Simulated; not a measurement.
# Bi2Pt3S4 (element-swapped structure): how the settings move a single-point run

Aim: see which settings change the result for Bi2Pt3S4 (element-swapped structure), by how much, and at what cost.

Computed with an electronic-structure code (reference: DFT PBE, plane waves, PAW, scalar-relativistic, no spin polarisation, unless a step's input says otherwise).

## 1. Starting point

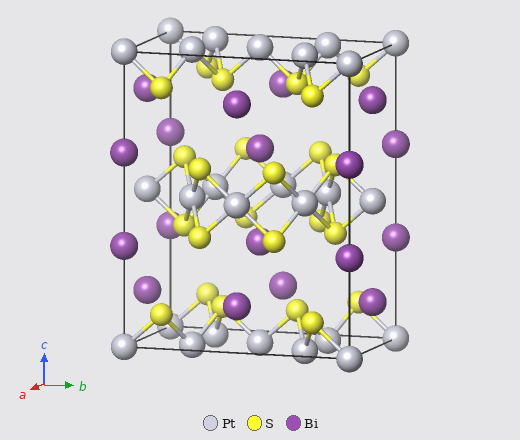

The starting structure, seen slightly off an axis (platinum light grey, sulfur yellow, bismuth purple). Atoms on the faces are drawn again on the opposite ones. The cell drawn here is the conventional one.

Structure file:

```
CELL_PARAMETERS angstrom
-5.14051 0.00000 3.02466
5.14051 0.00000 3.02466
0.00000 6.43747 3.02466
ATOMIC_POSITIONS crystal
Pt 0.00000 0.00000 0.00000
S 0.71900 0.04900 0.23200
S 0.28100 0.95100 0.76800
S 0.95100 0.28100 0.76800
S 0.04900 0.71900 0.23200
Pt 0.00000 0.50000 0.00000
Pt 0.50000 0.00000 0.00000
Bi 0.65800 0.65800 0.68400
Bi 0.34200 0.34200 0.31600
```

## 2. The reference run

The input, input.yaml:

```yaml
crystal:
  lattice:
    - [-5.140505, 0.0, 3.024662]
    - [5.140505, 0.0, 3.024662]
    - [0.0, 6.437465, 3.024662]
  atoms:
    - { symbol: Pt, position: [0.0, 0.0, 0.0] }
    - { symbol: S, position: [0.719, 0.049, 0.232] }
    - { symbol: S, position: [0.281, 0.951, 0.768] }
    - { symbol: S, position: [0.951, 0.281, 0.768] }
    - { symbol: S, position: [0.049, 0.719, 0.232] }
    - { symbol: Pt, position: [0.0, 0.5, 0.0] }
    - { symbol: Pt, position: [0.5, 0.0, 0.0] }
    - { symbol: Bi, position: [0.658, 0.658, 0.684] }
    - { symbol: Bi, position: [0.342, 0.342, 0.316] }
  symmetry: { tolerance: 0.0003 }
kpoints:
  mp_grid: { grid: [4, 4, 4], shift: [0, 0, 0] }
magnetization:
  spin_polarized: false
scf:
  occupations: { method: fermi_dirac, width: 0.0399 }
hamiltonian:
  pseudopotentials: { kind: paw }
  xc: pbe
basis:
  ecutwfc: 420
output:
  forces: true
  stress: true
  eigenvalues: true
```

Run with:

```
$ dft run input.yaml --threads 1 --pin off --max-ram 2560MiB --backend cpu --events-out ev --progress --plain --runs-dir out
```

What it wrote, cut to the lines that bear on the results:

```text
Warning: RAYON_NUM_THREADS=1 ignored (pool sized by the plan → 1); use --threads N
[...]
Pseudopotentials: kind: paw
Pseudopotential: Pt, paw, valence charge 18, recommended cutoff 420 eV (normal), Pt.paw
Pseudopotential: S, paw, valence charge 6, recommended cutoff 420 eV (normal), S.paw
Pseudopotential: Bi, paw, valence charge 15, recommended cutoff 420 eV (normal), Bi.paw
Functional definition: PBE
[...]
Crystal: 9 atoms, lattice volume = 200.183 Å³
Basis set: ecut = 420 eV, 3903 PW (Γ), exchange–correlation on 80×80×96 points (8 copies of the dense FFT grid, shifted against one another)
Bands: 65, of which v1, the nominal top of the filled ones, is band 54 counted from 1 (53 counted from 0)
Symmetry: 8 space group operations
Space group: Fmmm (ITA 69), of the structure as read, at distance tolerance 1.8e-3 Å
k-points: 18 of 64
[...]
SCF iter   1: F=—  HF=-65969.484664 eV  |F-HF|=—  |Δ(HF+E_count)|=         —  Δρ=4.10e-3  dr2=3.31e-2  ethr=1.77e-3  ⟨swp⟩=6.1  Hψ=4406  notcnv=0  defer=2
[...]
SCF iter   7: F=-65969.479899 eV  HF=-65969.479899 eV  |F-HF|=1.63e-9  |Δ(HF+E_count)|=   1.82e-7  Δρ=3.15e-6  dr2=2.70e-8  ethr=9.26e-11  ⟨swp⟩=10.3  Hψ=4587  notcnv=0
[...]
SCF converged after 7 iterations
Free energy (F): -65969.479899 eV
[...]
E sigma→0 (E₀):  -65969.469450 eV
Entropy (-TS):   -0.020899 eV (-2.322 meV/atom)
Fermi energy:    11.528930 eV
[...]
--- Forces (eV/Å), atoms counted from 1 ---
  atom   1  Pt     0.00000000     0.00000000     0.00000000
  atom   2  S      0.48584071     2.44929382     0.00000000
  atom   3  S     -0.48584071    -2.44929382    -0.00000000
  atom   4  S      0.48584071    -2.44929382     0.00000000
  atom   5  S     -0.48584071     2.44929382    -0.00000000
  atom   6  Pt     0.00000000     0.00000000     0.00000000
  atom   7  Pt     0.00000000     0.00000000    -0.00000000
  atom   8  Bi     0.00000000    -0.55307665     0.00000000
[...]
--- Stress (GPa, compression-positive) ---
       10.654385      -0.000000      -0.000000
       -0.000000       7.962452      -0.000000
       -0.000000      -0.000000       9.089877
  P = ⅓ Tr σ = 9.2356 GPa (92.356 kbar)
--- Band table (eV; the first three rows and the last of 18) ---
[...]
```

Wall time 28 s (1 thread of Intel Xeon Platinum 8488C (Sapphire Rapids), shared host); peak memory 0.66 GiB.

## 3. Changed: scf.algorithm direct_min

Edit input.yaml of step 2 so:

```diff
@@ -22,2 +22,3 @@
   occupations: { method: fermi_dirac, width: 0.0399 }
+  algorithm: direct_min
 hamiltonian:
```

Run with:

```
$ dft run input.yaml --threads 1 --pin off --max-ram 2560MiB --backend cpu --events-out ev --progress --plain --runs-dir out
```

What it wrote, cut to the lines that bear on the results:

```text
Warning: RAYON_NUM_THREADS=1 ignored (pool sized by the plan → 1); use --threads N
[...]
[... 5 set-up lines as earlier in the session ...]
[...]
Crystal: 9 atoms, lattice volume = 200.183 Å³
Basis set: ecut = 420 eV, 3903 PW (Γ), exchange–correlation on 80×80×96 points (8 copies of the dense FFT grid, shifted against one another)
Bands: 65, of which v1, the nominal top of the filled ones, is band 54 counted from 1 (53 counted from 0)
[... 2 set-up lines as earlier in the session ...]
k-points: 18 of 64
[...]
Free energy (F): -65969.479899 eV
[...]
E sigma→0 (E₀):  -65969.469450 eV
Entropy (-TS):   -0.020898 eV (-2.322 meV/atom)
Fermi energy:    11.528920 eV
[...]
--- Forces (eV/Å), atoms counted from 1 ---
  atom   1  Pt    -0.00000000     0.00000000     0.00000000
  atom   2  S      0.48584678     2.44931101     0.00000000
  atom   3  S     -0.48584678    -2.44931101    -0.00000000
  atom   4  S      0.48584678    -2.44931101     0.00000000
  atom   5  S     -0.48584678     2.44931101     0.00000000
  atom   6  Pt     0.00000000     0.00000000     0.00000000
  atom   7  Pt     0.00000000     0.00000000    -0.00000000
  atom   8  Bi     0.00000000    -0.55307671     0.00000000
[...]
--- Stress (GPa, compression-positive) ---
       10.654403      -0.000000      -0.000000
       -0.000000       7.962468      -0.000000
       -0.000000      -0.000000       9.089890
  P = ⅓ Tr σ = 9.2356 GPa (92.356 kbar)
--- Band table (eV; the first three rows and the last of 18) ---
[...]
```

It took 2.3 min on 1 thread of Intel Xeon Platinum 8488C (Sapphire Rapids), shared host; peak memory 1 GiB.

Same state: the changed solver leaves the energy within 0.5 meV/atom. Cost: 8 SCF cycles against 7, 2.3 min against 28 s.

## 4. Variant: mp_grid.shift [0.5, 0.5, 0.5], xc rpbe, dispersion d3bjatm

Edit input.yaml of step 2 so:

```diff
@@ -17,3 +17,3 @@
 kpoints:
-  mp_grid: { grid: [4, 4, 4], shift: [0, 0, 0] }
+  mp_grid: { grid: [4, 4, 4], shift: [0.5, 0.5, 0.5] }
 magnetization:
@@ -24,3 +24,4 @@
   pseudopotentials: { kind: paw }
-  xc: pbe
+  xc: rpbe
+  dispersion: d3bjatm
 basis:
```

Run with:

```
$ dft run input.yaml --threads 1 --pin off --max-ram 2560MiB --backend cpu --events-out ev --progress --plain --runs-dir out
```

What it wrote, cut to the lines that bear on the results:

```text
Warning: RAYON_NUM_THREADS=1 ignored (pool sized by the plan → 1); use --threads N
[...]
[... 4 set-up lines as earlier in the session ...]
Functional definition: RPBE
[...]
Crystal: 9 atoms, lattice volume = 200.183 Å³
Basis set: ecut = 420 eV, 3903 PW (Γ), exchange–correlation on 80×80×96 points (8 copies of the dense FFT grid, shifted against one another)
Bands: 65, of which v1, the nominal top of the filled ones, is band 54 counted from 1 (53 counted from 0)
[... 2 set-up lines as earlier in the session ...]
k-points: 15 of 64
[...]
SCF converged after 8 iterations
Free energy (F): -66073.441514 eV
[...]
E sigma→0 (E₀):  -66073.426233 eV
Entropy (-TS):   -0.030562 eV (-3.396 meV/atom)
Fermi energy:    11.639501 eV
[...]
--- Forces (eV/Å), atoms counted from 1 ---
  atom   1  Pt     0.00000000     0.00000000     0.00000000
  atom   2  S      0.35714260     2.32250028     0.00000000
  atom   3  S     -0.35714260    -2.32250028    -0.00000000
  atom   4  S      0.35714260    -2.32250028     0.00000000
  atom   5  S     -0.35714260     2.32250028    -0.00000000
  atom   6  Pt     0.00000000     0.00000000     0.00000000
  atom   7  Pt     0.00000000     0.00000000    -0.00000000
  atom   8  Bi    -0.00000000     0.04882356     0.00000000
[...]
--- Stress (GPa, compression-positive) ---
       -6.255840       0.000000       0.000000
        0.000000      -6.134670      -0.000000
        0.000000      -0.000000      -8.011926
  P = ⅓ Tr σ = -6.8008 GPa (-68.008 kbar)
--- Band table (eV; the first three rows and the last of 15) ---
[...]
```

It took 22 s on 1 thread of Intel Xeon Platinum 8488C (Sapphire Rapids), shared host; peak memory 0.63 GiB.

A change of functional puts the total energy on another scale; the pressure goes from 9.2 to -6.8 GPa and the largest force goes from 2.50 to 2.35 eV/Å. The k-point mesh and dispersion term changed too.

## 5. Variant: mp_grid.shift [0.5, 0.5, 0.5]

Edit input.yaml of step 2 so:

```diff
@@ -17,3 +17,3 @@
 kpoints:
-  mp_grid: { grid: [4, 4, 4], shift: [0, 0, 0] }
+  mp_grid: { grid: [4, 4, 4], shift: [0.5, 0.5, 0.5] }
 magnetization:
```

Run with:

```
$ dft run input.yaml --threads 1 --pin off --max-ram 2560MiB --backend cpu --events-out ev --progress --plain --runs-dir out
```

What it wrote, cut to the lines that bear on the results:

```text
Warning: RAYON_NUM_THREADS=1 ignored (pool sized by the plan → 1); use --threads N
[...]
[... 5 set-up lines as earlier in the session ...]
[...]
Crystal: 9 atoms, lattice volume = 200.183 Å³
Basis set: ecut = 420 eV, 3903 PW (Γ), exchange–correlation on 80×80×96 points (8 copies of the dense FFT grid, shifted against one another)
Bands: 65, of which v1, the nominal top of the filled ones, is band 54 counted from 1 (53 counted from 0)
[... 2 set-up lines as earlier in the session ...]
k-points: 15 of 64
[...]
SCF converged after 8 iterations
Free energy (F): -65969.440263 eV
[...]
E sigma→0 (E₀):  -65969.424897 eV
Entropy (-TS):   -0.030732 eV (-3.415 meV/atom)
Fermi energy:    11.514349 eV
[...]
--- Forces (eV/Å), atoms counted from 1 ---
  atom   1  Pt     0.00000000     0.00000000    -0.00000000
  atom   2  S      0.46091177     2.42943433     0.00000000
  atom   3  S     -0.46091177    -2.42943433    -0.00000000
  atom   4  S      0.46091177    -2.42943433     0.00000000
  atom   5  S     -0.46091177     2.42943433    -0.00000000
  atom   6  Pt     0.00000000     0.00000000     0.00000000
  atom   7  Pt     0.00000000     0.00000000    -0.00000000
  atom   8  Bi    -0.00000000    -0.62600720     0.00000000
[...]
--- Stress (GPa, compression-positive) ---
       10.599223       0.000000       0.000000
        0.000000       7.785668      -0.000000
        0.000000      -0.000000       9.344220
  P = ⅓ Tr σ = 9.2430 GPa (92.430 kbar)
--- Band table (eV; the first three rows and the last of 15) ---
[...]
```

Run time: 22 s. Hardware: 1 thread of Intel Xeon Platinum 8488C (Sapphire Rapids), shared host; peak memory 0.65 GiB.

Changing the k-point mesh moves the energy by +4.4 meV/atom, and the largest force goes from 2.50 to 2.47 eV/Å. Sampling errors of the energy have no fixed sign.

## 6. Changed: xc rpbe

Edit input.yaml of step 2 so:

```diff
@@ -24,3 +24,3 @@
   pseudopotentials: { kind: paw }
-  xc: pbe
+  xc: rpbe
 basis:
```

Run with:

```
$ dft run input.yaml --threads 1 --pin off --max-ram 2560MiB --backend cpu --events-out ev --progress --plain --runs-dir out
```

What it wrote:

```text
Warning: RAYON_NUM_THREADS=1 ignored (pool sized by the plan → 1); use --threads N
Engine: dft, x86_64-unknown-linux-gnu
[... 5 set-up lines as earlier in the session ...]
  parameter kappa = 0.804
  parameter beta = 0.06672455060314922
  exchange = rpbe_x(kappa = kappa, mu = beta*pi^2/3)
  correlation = pbe_c(beta = beta)
Crystal: 9 atoms, lattice volume = 200.183 Å³
Basis set: ecut = 420 eV, 3903 PW (Γ), exchange–correlation on 80×80×96 points (8 copies of the dense FFT grid, shifted against one another)
Bands: 65, of which v1, the nominal top of the filled ones, is band 54 counted from 1 (53 counted from 0)
[... 2 set-up lines as earlier in the session ...]
k-points: 18 of 64
Non-local potential: Pt, projectors of the file, l = 0: 3, l = 1: 2, l = 2: 2, l = 3: 1
Non-local potential: S, projectors of the file, l = 0: 2, l = 1: 2, l = 2: 2
Non-local potential: Bi, projectors of the file, l = 0: 2, l = 1: 2, l = 2: 2, l = 3: 2
PAW form: soft (Blöchl's): semilocal exchange-correlation on the pseudo side does not see the compensation charge
PAW frozen core: Pt, regenerated for the run's functional, and the local potential with it (the file was generated under x = pbe(κ = 0.804, μ = 0.2195149727645171), c = pbe(β = 0.06672455060314922))
PAW frozen core: S, regenerated for the run's functional, and the local potential with it (the file was generated under x = pbe(κ = 0.804, μ = 0.2195149727645171), c = pbe(β = 0.06672455060314922))
PAW frozen core: Bi, regenerated for the run's functional, and the local potential with it (the file was generated under x = pbe(κ = 0.804, μ = 0.2195149727645171), c = pbe(β = 0.06672455060314922))
PAW one-centre angular grid: Pt, 590 points (default); XC on 64 Gauss nodes
PAW one-centre angular grid: S, 110 points (default); XC on 64 Gauss nodes
PAW one-centre angular grid: Bi, 590 points (default); XC on 64 Gauss nodes
Initial density: superposition of atomic densities (neutral atoms: chi_scale 0, normalization atom), corrected by the library's trained network
Initial wavefunctions: pseudopotential atomic-orbital guess
Functional: x = rpbe, c = pbe(β = 0.06672455060314922)
SCF iter   1: F=—  HF=-66055.567096 eV  |F-HF|=—  |Δ(HF+E_count)|=         —  Δρ=4.55e-3  dr2=6.50e-2  ethr=1.77e-3  ⟨swp⟩=6.1  Hψ=4413  notcnv=0  defer=2
preconditioner: auto → LDOS  [metal: Δε(μ)=0.025 eV  Ē_g=12.539 eV  σ=0.040 eV  W_gap=0.15  n_scr=50 (ndim 8)  ℏωp=24.1 eV  f_vac=0.026  D(μ)=3.71/eV (n_scr^D=16)  β→1.0]
SCF iter   2: F=—  HF=-66055.564005 eV  |F-HF|=—  |Δ(HF+E_count)|=   3.09e-3  Δρ=2.39e-3  dr2=1.93e-2  ethr=6.02e-5  ⟨swp⟩=2.3  Hψ=2264  notcnv=0  defer=45
SCF iter   3: F=—  HF=-66055.560229 eV  |F-HF|=—  |Δ(HF+E_count)|=   3.78e-3  Δρ=7.46e-4  dr2=2.62e-3  ethr=1.79e-5  ⟨swp⟩=2.0  Hψ=2025  notcnv=0  defer=45
SCF iter   4: F=—  HF=-66055.559857 eV  |F-HF|=—  |Δ(HF+E_count)|=   3.72e-4  Δρ=1.93e-4  dr2=1.16e-4  ethr=2.42e-6  ⟨swp⟩=2.0  Hψ=1510  notcnv=0  defer=45
SCF iter   5: F=—  HF=-66055.559853 eV  |F-HF|=—  |Δ(HF+E_count)|=   3.67e-6  Δρ=5.70e-5  dr2=1.43e-5  ethr=1.07e-7  ⟨swp⟩=2.2  Hψ=1879  notcnv=0  defer=45
SCF iter   6: F=—  HF=-66055.559907 eV  |F-HF|=—  |Δ(HF+E_count)|=   5.40e-5  Δρ=1.89e-5  dr2=9.36e-7  ethr=1.32e-8  ⟨swp⟩=2.0  Hψ=1548  notcnv=0  defer=45
SCF iter   7: F=-66055.559907 eV  HF=-66055.559907 eV  |F-HF|=2.01e-8  |Δ(HF+E_count)|=   3.30e-7  Δρ=6.11e-6  dr2=8.02e-8  ethr=9.26e-11  ⟨swp⟩=8.5  Hψ=5552  notcnv=0
SCF 1 converged in 7 iterations: F = -66055.559907 eV  dr2 = 8.02e-8
SCF converged after 7 iterations
Free energy (F): -66055.559907 eV
Harris-Foulkes:  -66055.559907 eV  (|F-HF|=2.01e-8)
Internal energy: -66055.538973 eV  (E = F + TS)
E sigma→0 (E₀):  -66055.549440 eV
Entropy (-TS):   -0.020934 eV (-2.326 meV/atom)
Fermi energy:    11.652253 eV
--- Per-component energies (eV) ---
  E_band       = -1134.963942
  E_kinetic    = 2958.924915
  E_local      = -12922.310837  (includes V_loc(G=0)·N_el)
  E_nonlocal   = 1832.437137
  E_hartree    = 5001.198325
  E_xc         = -1482.042152
  E_vxc        = -1550.639594  (∫ρ·V_xc dr)
  E_paw        = -52175.766585  (= ΣΔE_a)
  E_vpaw       = -1455.765573  (= ΣTr[D̂ρ^β])
  E_aug_tail   = -0.000213  (compensation charges beyond the density's cutoff)
  E_ewald      = -9267.837109
  E_core_change = -0.142453  (= ΣΔE_core)
  E_smearing   = -0.020934  (= −TS)
  E_closure    = -0.000000  (closes the sum)
  Σ components = -66055.559907   (vs F -66055.559907, Δ=0.00e0)
--- Forces (eV/Å), atoms counted from 1 ---
  atom   1  Pt     0.00000000     0.00000000    -0.00000000
  atom   2  S      0.49432291     2.60533596     0.00000000
  atom   3  S     -0.49432291    -2.60533596    -0.00000000
  atom   4  S      0.49432291    -2.60533596     0.00000000
  atom   5  S     -0.49432291     2.60533596    -0.00000000
  atom   6  Pt     0.00000000     0.00000000     0.00000000
  atom   7  Pt     0.00000000     0.00000000    -0.00000000
  atom   8  Bi     0.00000000    -0.55924417     0.00000000
  atom   9  Bi    -0.00000000     0.55924417    -0.00000000
  max |Σ_I F_I| component: 4.44e-16 eV/Å
--- Stress (GPa, compression-positive) ---
       12.963537      -0.000000       0.000000
       -0.000000      10.083643      -0.000000
        0.000000      -0.000000      11.265689
  P = ⅓ Tr σ = 11.4376 GPa (114.376 kbar)
--- Band table (eV; the first three rows and the last of 18) ---
  k-point 0: bands = ["-87.4152", "-87.2634", "-87.2603", "-42.0020", "-41.9260", "-41.8179", "-41.7700", "-41.7110", "-41.6998", "-41.3057", "-41.2127", "-41.1780", "-11.9956", "-11.9783", "-11.9756", "-11.9675", "-11.9613", "-11.9533", "-11.9184", "-11.9075", "-11.9054", "-11.8863", "-4.3489", "-2.6737", "-2.1906", "-2.0259", "0.3218", "1.2800", "3.6426", "3.9466", "4.0149", "4.5707", "4.5803", "6.4443", "6.7402", "6.8028", "6.8858", "6.9788", "7.1851", "7.2203", "7.4108", "7.5255", "7.6929", "7.8292", "8.4846", "8.7466", "8.7643", "8.8968", "9.2500", "10.2495", "10.2911", "10.9639", "11.0737", "11.6995", "11.8326", "12.1018", "12.2718", "12.8322", "13.9891", "14.2732", "15.0779", "15.3382", "15.9142", "16.2677", "16.6087"]
  k-point 1: bands = ["-87.4152", "-87.2634", "-87.2603", "-42.0019", "-41.9260", "-41.8179", "-41.7700", "-41.7110", "-41.6998", "-41.3057", "-41.2127", "-41.1780", "-11.9938", "-11.9809", "-11.9744", "-11.9687", "-11.9616", "-11.9530", "-11.9203", "-11.9130", "-11.8992", "-11.8843", "-4.3018", "-2.6602", "-2.2068", "-2.1904", "0.5685", "1.1680", "3.6355", "3.9859", "3.9906", "4.5784", "4.6041", "6.4513", "6.7611", "6.8339", "6.8614", "6.8910", "7.1474", "7.3387", "7.3743", "7.4542", "7.7893", "7.8394", "8.3954", "8.7512", "8.7616", "8.8974", "9.2803", "10.2910", "10.6367", "10.9798", "11.0310", "11.3412", "11.8871", "12.1346", "12.2728", "12.2918", "14.2071", "14.3295", "14.8633", "15.5165", "15.7141", "16.0219", "16.3512"]
  k-point 2: bands = ["-87.4152", "-87.2634", "-87.2603", "-42.0020", "-41.9260", "-41.8179", "-41.7700", "-41.7110", "-41.6998", "-41.3057", "-41.2127", "-41.1780", "-11.9908", "-11.9846", "-11.9719", "-11.9712", "-11.9619", "-11.9528", "-11.9221", "-11.9154", "-11.8961", "-11.8825", "-4.2501", "-2.6457", "-2.3440", "-2.2240", "0.9078", "0.9736", "3.5527", "3.9671", "4.0360", "4.5748", "4.6399", "6.6075", "6.7331", "6.8274", "6.8461", "6.9582", "7.0972", "7.2321", "7.4514", "7.5180", "7.8248", "7.8254", "8.1925", "8.7575", "8.7582", "8.8977", "9.2561", "10.2910", "10.9837", "11.0102", "11.0653", "11.1126", "11.8601", "11.9799", "12.1813", "12.1955", "14.3499", "14.5972", "14.6724", "15.2659", "15.5080", "15.6844", "16.6317"]
  k-point 17: bands = ["-87.4152", "-87.2635", "-87.2603", "-41.9673", "-41.9255", "-41.8519", "-41.7675", "-41.7115", "-41.6998", "-41.3042", "-41.2142", "-41.1824", "-11.9906", "-11.9844", "-11.9719", "-11.9716", "-11.9613", "-11.9527", "-11.9222", "-11.9157", "-11.8961", "-11.8825", "-3.5670", "-3.1006", "-2.4653", "-2.3350", "0.4473", "0.8084", "4.1475", "4.4295", "4.8845", "4.9254", "5.0589", "5.4921", "5.6145", "5.6737", "6.0593", "6.3311", "7.2033", "7.7140", "7.7528", "8.0441", "8.1979", "8.3763", "8.5847", "8.6678", "9.2647", "9.3665", "9.8143", "9.9513", "10.4289", "11.0227", "11.1536", "11.3550", "11.4154", "11.9225", "12.6940", "13.1487", "13.1588", "13.6610", "14.5841", "15.0913", "15.4168", "15.8532", "16.7078"]
```

Wall time 27 s (1 thread of Intel Xeon Platinum 8488C (Sapphire Rapids), shared host); peak memory 0.68 GiB.

Total energies don't compare across a change of functional; the pressure goes from 9.2 to 11.4 GPa and the largest force goes from 2.50 to 2.65 eV/Å. At this fixed cell a higher pressure means that this functional prefers a larger volume than the reference.

## 7. Comparison

```
                                                          run     ending   energy change  pressure (GPa)  gap (eV)  force (eV/Å)  cycles     time
                                                    reference  converged               0             9.2      0.00          2.50       7     28 s
                                  1: scf.algorithm direct_min  converged    0.0 meV/atom             9.2      0.00          2.50       8  2.3 min
2: mp_grid.shift [0.5, 0.5, 0.5], xc rpbe, dispersion d3bjatm  converged  not comparable            -6.8      0.00          2.35       8     22 s
                             3: mp_grid.shift [0.5, 0.5, 0.5]  converged   +4.4 meV/atom             9.2      0.00          2.47       8     22 s
                                                   4: xc rpbe  converged  not comparable            11.4      0.00          2.65       7     27 s
```

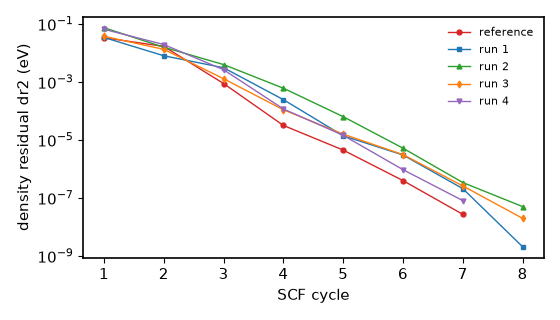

Residual by cycle in the longest SCF loop of each run; runs are numbered as in the table.

What this shows: Of the converged runs whose energies compare with the reference's, «mp_grid.shift [0.5, 0.5, 0.5]» moves the energy most (+4.4 meV/atom) and «scf.algorithm direct_min» least (0.0 meV/atom). The pressure spans -6.8 to 11.4 GPa over the reference and the converged variants. Of the variants the dearest is «scf.algorithm direct_min» (2.3 min), the cheapest «mp_grid.shift [0.5, 0.5, 0.5], xc rpbe, dispersion d3bjatm» (22 s), on a shared host.

The reference has limits of its own: it is run without spin, though an odd electron count or open d shells could carry moments; its mesh is coarse for a cell with so small a gap or none; the cell is far from equilibrium (9 GPa, forces up to 2.5 eV/Å), so its values aren't those of the relaxed material; the structure is made up and not relaxed.
